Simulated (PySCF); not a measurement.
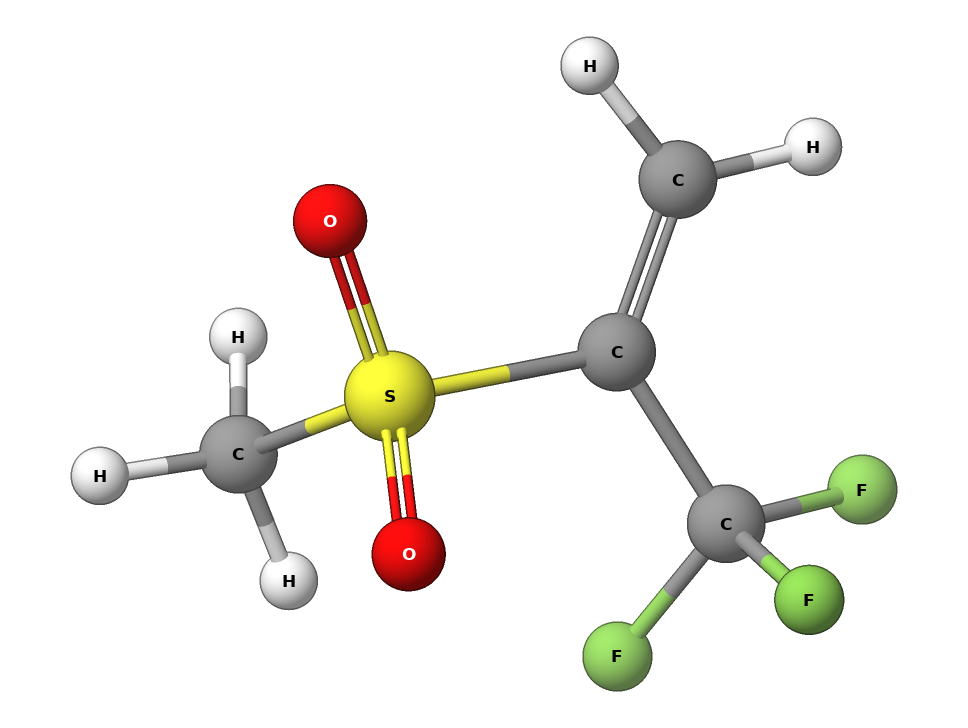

Double and triple bonds are drawn as two and three sticks.

The computed structure is the end point of a GFN2-xTB optimisation. No frequency run is at hand to confirm it as a minimum.

**Count the atoms of each element.**

C4H5F3O2S, 15 atoms: 4 carbon, 5 hydrogen, 3 fluorine, 2 oxygen and 1 sulfur.

**How many bonds of each kind are drawn?**

5 C–H, 3 C–F, 2 C–C, 2 C–S, 2 O–S.

**Give the symmetry (Schoenflies symbol).**

C1.

The parts below concern this one geometry. Atoms keep their numbers from picture to picture.

**NMR shielding**

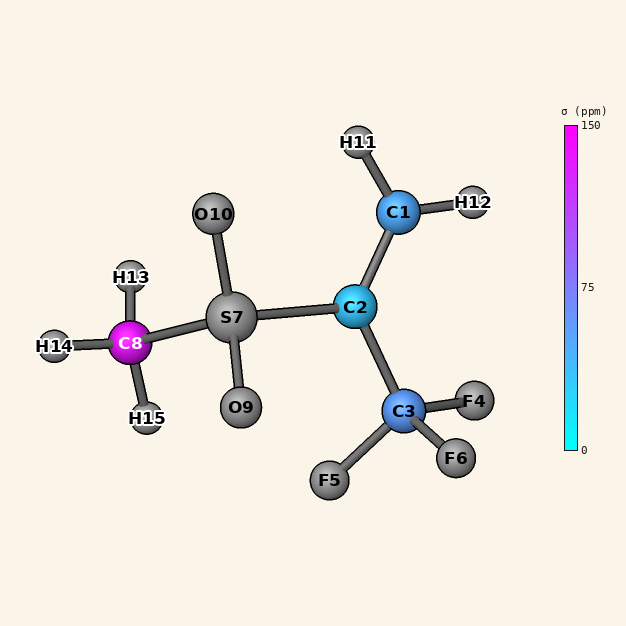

Atoms are coloured by their isotropic NMR shieldings (C only, the others grey). No frequency run is at hand to confirm it as a minimum. Level of theory: GIAO PBE0/pcSseg-1 NMR shielding, non-relativistic, gas phase (PySCF 2.14.0).

**Which C atom is the most shielded (lowest chemical shift)?**

C8 (136.7 ppm).

**Which C atom is the least shielded (highest chemical shift)?**

C2 (32.5 ppm).

**How wide is the range of C shifts?**

104.2 ppm.

List the isotropic NMR shieldings of the C atoms.

| atom | σ (ppm) |
| --- | --- |
| C1 | 48.1 |
| C2 | 32.5 |
| C3 | 56.6 |
| C8 | 136.7 |

**Bond orders**

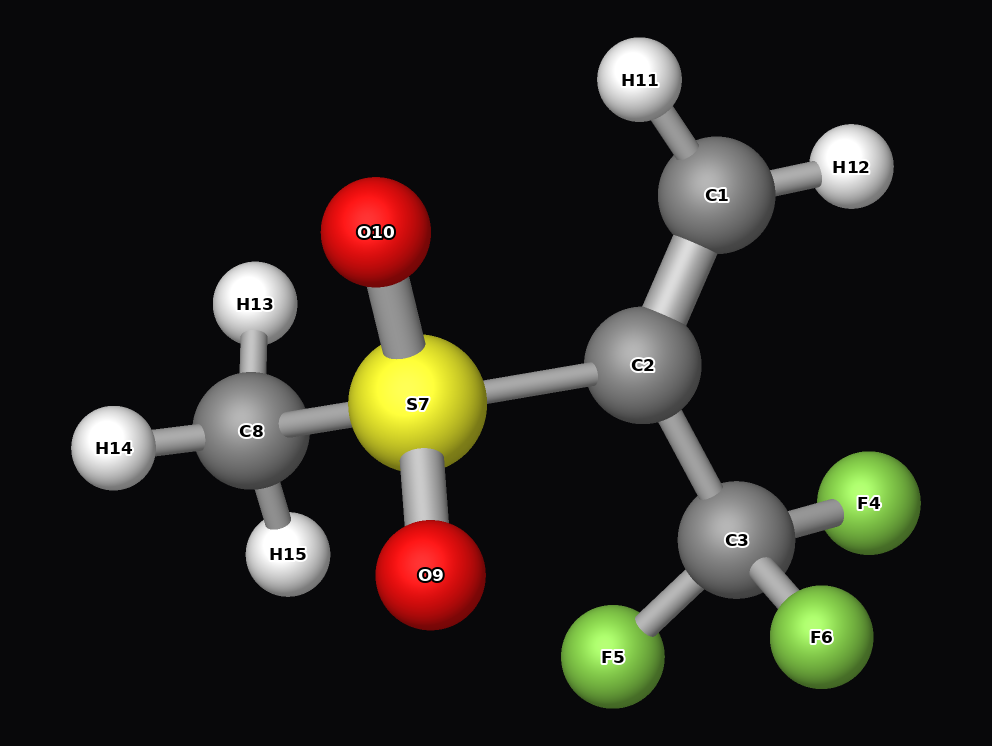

The thickness of each stick grows with its Mayer bond order. No frequency run is at hand to confirm it as a minimum. Computed with PBE0/pcSseg-1 (PySCF 2.14.0).

**Which bond has the highest Mayer bond order?**

C1–C2, 1.94, at a length of 1.317 Å.

List the Mayer bond orders of C1–C2, C1–H11, C1–H12, C2–C3, C2–S7, C3–F4, C3–F5, C3–F6, S7–C8, S7–O9, S7–O10, C8–H13, C8–H14, C8–H15.

| bond | Mayer order | length (Å) |
| --- | --- | --- |
| C1–C2 | 1.94 | 1.317 |
| C1–H11 | 0.92 | 1.078 |
| C1–H12 | 0.94 | 1.079 |
| C2–C3 | 0.93 | 1.494 |
| C2–S7 | 0.80 | 1.824 |
| C3–F4 | 1.00 | 1.346 |
| C3–F5 | 0.97 | 1.343 |
| C3–F6 | 1.03 | 1.333 |
| S7–C8 | 0.90 | 1.808 |
| S7–O9 | 1.77 | 1.429 |
| S7–O10 | 1.73 | 1.433 |
| C8–H13 | 0.94 | 1.082 |
| C8–H14 | 0.94 | 1.083 |
| C8–H15 | 0.93 | 1.081 |

**Electronic properties**

No frequency run is at hand to confirm it as a minimum. Level of theory: PBE0/pcSseg-1, gas phase (PySCF 2.14.0).

Predict the main results.

- dipole moment: 4.26 D
- HOMO energy (Kohn–Sham orbital): −8.84 eV
- LUMO energy (Kohn–Sham orbital): −1.88 eV
- HOMO–LUMO gap: 6.95 eV

**Quadrupole coupling**

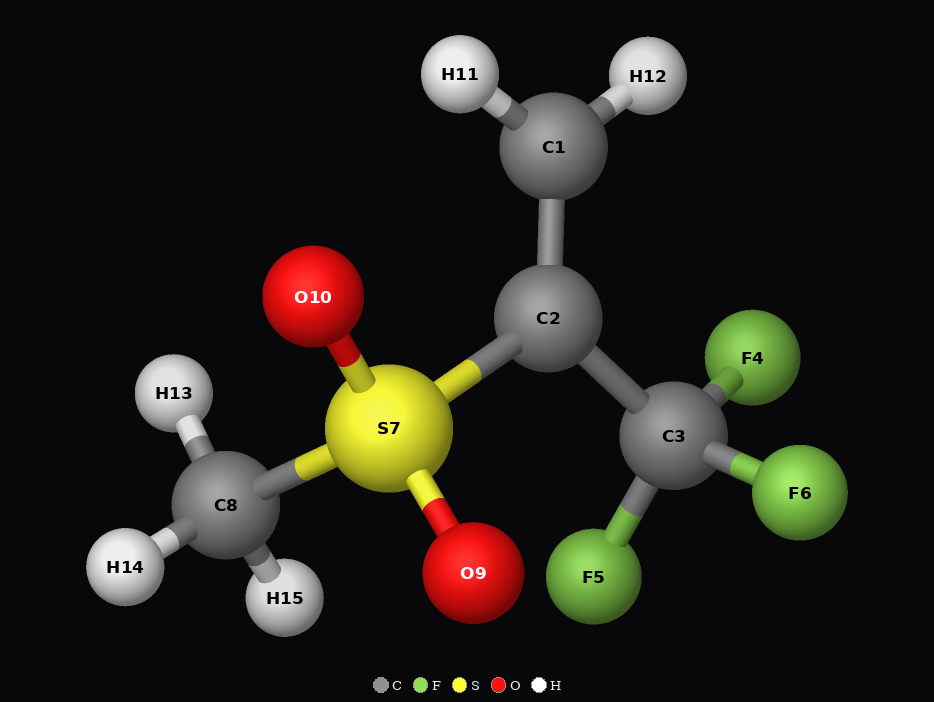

No frequency run is at hand to confirm it as a minimum. Electric field gradients from the ground-state density, PBE0/pcSseg-1 (PySCF 2.14.0), non-relativistic apart from any core potentials.

Give the largest field-gradient component, the quadrupole coupling constant and the asymmetry for 33S at S7 (Q = −67.81 mb), 17O at O9 (Q = −25.6 mb), 17O at O10 (Q = −25.6 mb).

```tsv
atom	V_zz (a.u.)	e²qQ/h (MHz)	η
S7	0.345	−5.50	0.73
O9	1.312	−7.89	0.12
O10	1.321	−7.94	0.17
```

Cost: the PBE0/pcSseg-1 NMR shielding run behind this (15 atoms in its input) took 33 s on one thread (processor not recorded).
